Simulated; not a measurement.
# GaS/GaS (GaSe type bilayer): the gap up the ladder of methods

What gap does each level of theory give for GaS/GaS (GaSe type bilayer), and in what time?

Program: an electronic-structure code. Level of theory: density functionals, hybrids and G0W0, plane waves, PAW. Results are calculated unless marked as measured.

## (1) The structure

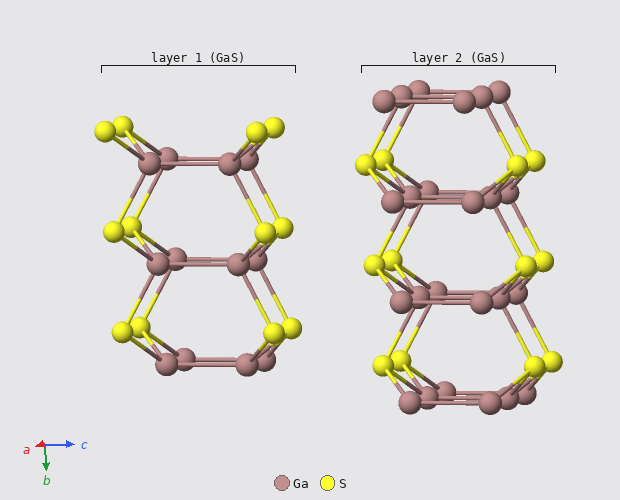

The cell as given, from the side, with the c axis across the page (gallium pink, sulfur yellow). 2×3×1 cells are drawn. Some periodic images of atoms are drawn too.

The cell holds 8 atoms: 4 Ga and 4 S. Its edges and angles: a = 3.593 Å, b = 3.593 Å, c = 47.900 Å, α = 90.0°, β = 90.0°, γ = 120.0°. Regions: layer 1 (GaS), 4 atoms (2 Ga and 2 S); layer 2 (GaS), 4 atoms (2 Ga and 2 S). Vacuum lies along c.

The structure was relaxed with PBE-D3(BJ). The runs that relaxed it are not among those shown. The Coulomb interaction is cut off across the vacuum.

The logs state that the PAW files were generated under PBE.

## (2) PBE on the 6×6×1 mesh

Levels along a band path and on the mesh show where this functional puts the band edges.

This step: DFT, PBE, plane waves, PAW; PAW set soft_1.

input.yaml reads:

```yaml
crystal:
  lattice:
    - [3.5934401133, 0.0, 0.0]
    - [-1.7967200567, 3.1120104251, 0.0]
    - [0.0, 0.0, 47.9]
  atoms:
    - { symbol: Ga, position: [0.3333333333, 0.6666666667, 0.4452408482] }
    - { symbol: Ga, position: [0.3333333333, 0.6666666667, 0.3941073508] }
    - { symbol: S, position: [0.6666666667, 0.3333333333, 0.4679390523] }
    - { symbol: S, position: [0.6666666667, 0.3333333333, 0.3713227471] }
    - { symbol: Ga, position: [0.0, 0.0, 0.6058921626] }
    - { symbol: Ga, position: [0.0, 0.0, 0.5547562078] }
    - { symbol: S, position: [0.3333333333, 0.6666666667, 0.6286772529] }
    - { symbol: S, position: [0.3333333333, 0.6666666667, 0.5320696452] }
  periodic: [true, true, false]
kpoints:
  mp_grid: { grid: [6, 6, 1] }
  band_path:
    path:
      - [0, 0, 0]
      - [0.5, 0, 0]
      - [0.3333333333333, 0.3333333333333, 0]
      - [0, 0, 0]
    npoints: 10
hamiltonian:
  xc: pbe
  pseudopotentials: { kind: paw, paw: { folder: soft_1 } }
scf:
  occupations: { method: fermi_dirac, width: 0.02 }
  n_extra_bands: 6
output:
  eigenvalues: true
  write_density: true
  write_potential: true
  elf: true
  volumetric_format: npy
```

Run with:

```sh
$ dft run input.yaml --threads 4 --pin off --max-ram 17510MiB --backend cpu --events-out ev --progress --plain --runs-dir out
```

Numbers of over 12 decimals in the logs are rounded to 6 here.

The log of the run:

```text
scf.n_extra_bands = 6 over 38 filled bands (N_el = 76.0): the run solves 44 bands
Engine: dft, aarch64-unknown-linux-gnu
Pseudopotentials: kind: paw
Pseudopotential: Ga, paw, valence charge 13, recommended cutoff 420 eV (normal), soft_1/Ga.paw
Pseudopotential: S, paw, valence charge 6, recommended cutoff 420 eV (normal), soft_1/S.paw
Functional definition: PBE
  parameter kappa = 0.804
  parameter beta = 0.066725
  exchange = pbe_x(kappa = kappa, mu = beta*pi^2/3)
  correlation = pbe_c(beta = beta)
Crystal: 8 atoms, lattice volume = 535.657 Å³
Basis set: ecut = 420 eV, 10277 PW (Γ)
Bands: 44, of which v1, the nominal top of the filled ones, is band 38 counted from 1 (37 counted from 0)
Symmetry: 6 space group operations
Space group: P3m1 (ITA 156), of the structure as read, at distance tolerance 8.1e-5 Å
k-points: 7 of 36 (time reversal used)
Non-local potential: Ga, projectors of the file, l = 0: 2, l = 1: 2, l = 2: 3, l = 3: 1
Non-local potential: S, projectors of the file, l = 0: 2, l = 1: 2, l = 2: 1
PAW form: soft (Blöchl's): semilocal exchange-correlation on the pseudo side does not see the compensation charge
PAW one-centre angular grid: Ga, 590 points (default); XC on 64 Gauss nodes
PAW one-centre angular grid: S, 110 points (default); XC on 64 Gauss nodes
Initial density: superposition of atomic densities (neutral atoms: chi_scale 0, normalization atom)
Initial wavefunctions: pseudopotential atomic-orbital guess
Functional: x = pbe(κ = 0.804, μ = 0.219515), c = pbe(β = 0.066725)
SCF iter   1: F=—  HF=-18746.399426 eV  |F-HF|=—  |Δ(HF+E_count)|=         —  Δρ=2.50e-2  dr2=3.81e0  ethr=3.10e-3  ⟨swp⟩=12.7  Hψ=1860  notcnv=0
preconditioner: auto → Resta (q_TF=auto, 1.970 Å⁻¹)  ε∞=2.1  [insulator: Δε(μ)=2.344 eV  Ē_g=13.324 eV  σ=0.020 eV  W_gap=1.00  n_scr=30 (ndim 8)  ℏωp=14.0 eV  f_vac=0.666  D(μ)=0.00/eV (n_scr^D=0)  ε∞_Penn≈2.1  vacuum switching on, ρ_ref=1.3e-2 e/Å³]
SCF iter   2: F=—  HF=-18745.588469 eV  |F-HF|=—  |Δ(HF+E_count)|=   8.11e-1  Δρ=1.31e-2  dr2=7.33e-1  ethr=3.10e-3  ⟨swp⟩=4.7  Hψ=797  notcnv=0  defer=14
SCF iter   3: F=—  HF=-18745.535925 eV  |F-HF|=—  |Δ(HF+E_count)|=   5.25e-2  Δρ=5.72e-3  dr2=1.58e-1  ethr=9.64e-4  ⟨swp⟩=4.6  Hψ=711  notcnv=0  defer=14
SCF iter   4: F=—  HF=-18745.527851 eV  |F-HF|=—  |Δ(HF+E_count)|=   8.07e-3  Δρ=1.59e-3  dr2=8.85e-3  ethr=2.09e-4  ⟨swp⟩=3.6  Hψ=710  notcnv=0  defer=14
SCF iter   5: F=—  HF=-18745.528765 eV  |F-HF|=—  |Δ(HF+E_count)|=   9.13e-4  Δρ=4.60e-4  dr2=2.55e-3  ethr=1.16e-5  ⟨swp⟩=3.0  Hψ=795  notcnv=0  defer=14
SCF iter   6: F=—  HF=-18745.528164 eV  |F-HF|=—  |Δ(HF+E_count)|=   6.00e-4  Δρ=1.97e-4  dr2=5.13e-4  ethr=3.36e-6  ⟨swp⟩=2.6  Hψ=631  notcnv=0  defer=14
SCF iter   7: F=—  HF=-18745.528209 eV  |F-HF|=—  |Δ(HF+E_count)|=   4.47e-5  Δρ=1.01e-4  dr2=1.24e-4  ethr=6.75e-7  ⟨swp⟩=3.6  Hψ=625  notcnv=0  defer=14
SCF iter   8: F=—  HF=-18745.528251 eV  |F-HF|=—  |Δ(HF+E_count)|=   4.19e-5  Δρ=4.18e-5  dr2=1.95e-5  ethr=1.63e-7  ⟨swp⟩=2.7  Hψ=502  notcnv=0  defer=14
SCF iter   9: F=—  HF=-18745.528364 eV  |F-HF|=—  |Δ(HF+E_count)|=   1.13e-4  Δρ=2.17e-5  dr2=2.67e-5  ethr=2.57e-8  ⟨swp⟩=2.4  Hψ=579  notcnv=0  defer=14
SCF iter  10: F=—  HF=-18745.528361 eV  |F-HF|=—  |Δ(HF+E_count)|=   2.41e-6  Δρ=4.36e-6  dr2=2.00e-7  ethr=2.57e-8  ⟨swp⟩=2.0  Hψ=351  notcnv=0  defer=14
SCF iter  11: F=-18745.528361 eV  HF=-18745.528361 eV  |F-HF|=3.20e-8  |Δ(HF+E_count)|=   1.93e-8  Δρ=1.64e-6  dr2=3.82e-8  ethr=1.32e-10  ⟨swp⟩=16.3  Hψ=1388  notcnv=0
SCF 1 converged in 11 iterations: F = -18745.528361 eV  dr2 = 3.82e-8
[...]
NSCF: frozen V_eff on 31 k-points
WARN: The output density's exchange-correlation potential varies sharply where the density is thin. Do not read a vacuum level from v_tot or v_xc, or from such a field of the output density. On a cell that repeats whose density bears no net charge and no dipole along the vacuum's axis use v_es (v_loc + v_h of the components); under efield.dipole_correction with no amplitude use v_es + v_field, which holds any externa [...]
SCF converged after 11 iterations
Free energy (F): -18745.528361 eV
Harris-Foulkes:  -18745.528361 eV  (|F-HF|=3.20e-8)
Internal energy: -18745.528361 eV  (E = F + TS)
E sigma→0 (E₀):  -18745.528361 eV
Fermi energy:    -4.910313 eV
--- Per-component energies (eV) ---
  E_band       = -1219.091847
  E_kinetic    = 867.845450
  E_local      = -340301.957474  (includes V_loc(G=0)·N_el)
  E_nonlocal   = -233.489368
  E_hartree    = 170334.157550
  E_xc         = -607.605285
  E_vxc        = -552.844219  (∫ρ·V_xc dr)
  E_paw        = -10400.399727  (= ΣΔE_a)
  E_vpaw       = -1666.961098  (= ΣTr[D̂ρ^β])
  E_aug_tail   = -0.000846  (compensation charges beyond the density's cutoff)
  E_ewald      = 161595.921338
  E_smearing   = -0.000000  (= −TS)
  E_closure    = 0.000000  (closes the sum)
  Σ components = -18745.528361   (vs F -18745.528361, Δ=0.00e0)
--- Band table (eV; the first three rows and the last of 7) ---
  k-point 0: bands = [... 34 lower, -6.9854, -6.9854, -6.6818, -5.9588, -3.7870, -3.4098, -2.6596, -2.5853, ... 2 higher]
  k-point 1: bands = [... 34 lower, -7.3772, -7.3245, -6.4452, -5.9875, -2.7804, -2.6629, -2.3795, -2.3100, ... 2 higher]
  k-point 2: bands = [... 34 lower, -7.9634, -7.8926, -6.7739, -6.6393, -3.6159, -3.3995, -3.1041, -2.9720, ... 2 higher]
  k-point 6: bands = [... 34 lower, -7.9209, -7.8506, -7.6236, -7.5291, -3.5627, -3.5065, -2.3891, -2.3828, ... 2 higher]
```

Run time: 29 s. Hardware: 4 threads of Arm Neoverse N1, shared host; peak memory 1.1 GiB.

Reading the cycles: dr2 is the Hartree energy of the density residual (eV), the measure of convergence; HF is the Harris–Foulkes estimate of the energy, which meets the free energy F at convergence.

This step gave:

```yaml
filled_bands: 38
gap: 2.074 eV
valence_top_at: k = (0.100, 0.000, 0.000)
conduction_bottom_at: M
least_direct_gap: 2.172 eV
cell_height: 47.9 Å
thickness_between_outer_atoms: 12.33 Å
ionisation_potential_top_face: 5.938 eV
electron_affinity_top_face: 3.864 eV
```

Over mesh and path the gap is 2.074 eV, from k = (0.100, 0.000, 0.000) to k = (0.500, 0.000, 0.000). The least direct gap found is 2.172 eV, at k = Γ. On the 6×6×1 mesh alone the same run gives 2.102 eV, so that mesh misses an edge of PBE: 2.102 − 2.074 = +0.028 eV. The program's warnings for this run: xc potential rough in thin density.

## (3) PBE+SOC on the 6×6×1 mesh

This run has two-component orbitals with spin-orbit coupling.

This step: DFT, PBE with spin-orbit coupling, plane waves, PAW; PAW set soft_1.

input.yaml, the sections that differ from step 2:

```yaml
kpoints:
  mp_grid: { grid: [6, 6, 1] }
  band_path:
    path:
      - [0.0, 0.0, 0.0]
      - [0.5, 0.0, 0.0]
      - [0.3333333333, 0.3333333333, 0.0]
      - [0.1, 0.0, 0.0]
    npoints: 1
hamiltonian:
  xc: pbe
  pseudopotentials: { kind: paw_fr, paw: { folder: soft_1 } }
scf:
  occupations: { method: fixed }
  n_extra_bands: 12
magnetization:
  noncollinear: true
  spin_orbit: true
# crystal, output: as in step 2
```

The log of the run:

```text
[...]
non-collinear run that drives no moment, with spin-orbit: no starting moment large enough to seed its density (crystal.atoms[].spin), no starting occupations that ask for one, no magnetisation constraint and no magnetic field, so the semilocal B_xc is pinned to zero
Crystal: 8 atoms, lattice volume = 535.657 Å³
Basis set: ecut = 420 eV, 10277 PW (Γ)
Bands: 88, of which v1, the nominal top of the filled ones, is band 76 counted from 1 (75 counted from 0)
Symmetry: 6 space group operations + 6 with time reversal
[...]
k-points: 7 of 36 (time reversal used)
Projection manifold: j_resolved (fully-relativistic pseudo-atomic orbitals)
[...]
site 3: m = (+0.0000, +0.0000, +0.0000) μB, |m| = 0.0000 μB  (R = 0.97 Å)
  site 4: m = (+0.0000, +0.0000, +0.0000) μB, |m| = 0.0000 μB  (R = 0.97 Å)
  site 5: m = (+0.0000, +0.0000, +0.0000) μB, |m| = 0.0000 μB  (R = 0.97 Å)
  site 6: m = (+0.0000, +0.0000, +0.0000) μB, |m| = 0.0000 μB  (R = 0.97 Å)
  site 7: m = (+0.0000, +0.0000, +0.0000) μB, |m| = 0.0000 μB  (R = 0.97 Å)
Free energy (F): -18745.870486 eV
[...]
Internal energy: -18745.870486 eV  (E = F + TS)
E sigma→0 (E₀):  -18745.870486 eV
Fermi energy:    -5.956435 eV
[...]
--- Band table (eV; the first three rows and the last of 7) ---
  k-point 0: bands = [... 72 lower, -6.6763, -6.6763, -5.9564, -5.9564, -3.7865, -3.7865, -3.4094, -3.4094, ... 8 higher]
  k-point 1: bands = [... 72 lower, -6.4441, -6.4437, -5.9869, -5.9861, -2.7804, -2.7794, -2.6630, -2.6624, ... 8 higher]
  k-point 2: bands = [... 72 lower, -6.7743, -6.7719, -6.6398, -6.6373, -3.6159, -3.6156, -3.3999, -3.3989, ... 8 higher]
  k-point 6: bands = [... 72 lower, -7.6336, -7.6136, -7.5355, -7.5225, -3.5724, -3.5517, -3.5155, -3.4961, ... 8 higher]
[key lines of the parts left out:]
SCF converged after 11 iterations
Magnetization: |M| = 0.0000 μB,  M = (+0.0000, +0.0000, +0.0000) μB
```

The job ended after 2 min (4 threads; peak memory 3.4 GiB; 7.8 min of CPU time).

This step gave:

```yaml
gap: 2.072 eV
valence_top_at: k = (0.100, 0.000, 0.000)
conduction_bottom_at: M
least_direct_gap: 2.170 eV
cell_height: 47.9 Å
thickness_between_outer_atoms: 12.33 Å
ionisation_potential_top_face: 5.936 eV
electron_affinity_top_face: 3.864 eV
```

Over mesh and listed points the gap is 2.072 eV, from k = (0.100, 0.000, 0.000) to k = (0.500, 0.000, 0.000). The least direct gap found is 2.170 eV, at k = Γ. On the 6×6×1 mesh alone the same run gives 2.100 eV, so that mesh misses an edge of PBE+SOC: 2.100 − 2.072 = +0.028 eV. PBE+SOC against PBE: 2.072 − 2.074 = −0.002 eV, with the same mesh, set of files (read in its fully relativistic form for the spin-orbit run) and cutoff, and both edges at the same k points. The spin-orbit run sees mesh and listed points alone, so its gap is an upper bound: the coupling can move an edge off these points, the more so as this crystal has no centre of inversion, and the change over the zone, its sign included where it is small, is not known. The program's warnings for this run: xc potential rough in thin density.

## (4) HSE06 on the 6×6×1 mesh

HSE06 mixes in a quarter of exact exchange at short range.

This step: DFT, HSE06, plane waves, PAW; PAW set soft_1.

input.yaml, as its differences from that of step 3:

```diff
@@ -25,10 +25,7 @@
 hamiltonian:
-  xc: pbe
-  pseudopotentials: { kind: paw_fr, paw: { folder: soft_1 } }
+  xc: hse06
+  pseudopotentials: { kind: paw, paw: { folder: soft_1 } }
 scf:
   occupations: { method: fixed }
-  n_extra_bands: 12
-magnetization:
-  noncollinear: true
-  spin_orbit: true
+  n_extra_bands: 6
 output:
```

The log of the run:

```text
[...]
davidson cushion auto → on  (no smearing: the cushion is to keep the highest requested band from converging to the state above it; pin scf.eigensolver.cushion to override)
Crystal: 8 atoms, lattice volume = 535.657 Å³
Basis set: ecut = 420 eV, 10277 PW (Γ)
Bands: 44, of which v1, the nominal top of the filled ones, is band 38 counted from 1 (37 counted from 0)
Symmetry: 6 space group operations
[...]
k-points: 7 of 36 (time reversal used)
[...]
k-point 0: bands = [... 34 lower, -7.6783, -7.6783, -7.2935, -6.5240, -3.3632, -2.9872, -2.2414, -2.1653, ... 2 higher]
  k-point 1: bands = [... 34 lower, -8.1026, -8.0454, -7.0637, -6.5768, -2.3081, -2.1964, -2.0166, -1.9224, ... 2 higher]
  k-point 2: bands = [... 34 lower, -8.7434, -8.6664, -7.4073, -7.2650, -3.4112, -3.1786, -2.6717, -2.5416, ... 2 higher]
  k-point 6: bands = [... 34 lower, -8.7381, -8.6780, -8.2941, -8.2136, -3.4365, -3.3868, -1.8888, -1.8888, ... 2 higher]
  the weakly bound empty levels are not read free of the cell's end (exact_exchange)
[key lines of the parts left out:]
Free energy (F): -18749.882857 eV
Fermi energy:    -6.524049 eV
```

The job ended after 7.4 min (4 threads; peak memory 9.1 GiB; 28 min of CPU time).

Numbers from this step:

| Item | Value |
| --- | --- |
| gap | 2.814 eV |
| valence top at | k = (0.100, 0.000, 0.000) |
| conduction bottom at | M |
| least direct gap | 3.161 eV |
| ionisation potential (top face) | 6.515 eV |
| electron affinity (top face) | 3.701 eV |
| exact-exchange fraction | 0.25 |

Over mesh and listed points the gap is 2.814 eV, from k = (0.100, 0.000, 0.000) to k = (0.500, 0.000, 0.000). The least direct gap found is 3.161 eV, at k = Γ. On the 6×6×1 mesh alone the same run gives 2.828 eV, so that mesh misses an edge of HSE06: 2.828 − 2.814 = +0.014 eV. HSE06 against PBE: 2.814 − 2.074 = +0.740 eV, with the same mesh, files and cutoff, and both edges at the same k points. The program's warnings for this run: xc potential rough in thin density.

[end of part 1 of 2]

[Paths, hosts, dates, memory and timing lines, banners, echoed tables and standing remarks are left out of the program output.]

[Logs are printed without paths, hosts, clocks, repeated set-up lines and the standing remarks that a program may print on its own settings, such as how far it seeks lower states.]

[Runs of the session that timed out or met a known fault of the program may be left out.]

[Cells called generated may have been cut or substituted from an entry of the Crystallography Open Database or the Materials Project.]

[Hosts, paths, dates, database ids (printed as entryN), source tags and the programs' standing remarks are cut or masked in the printed files.]
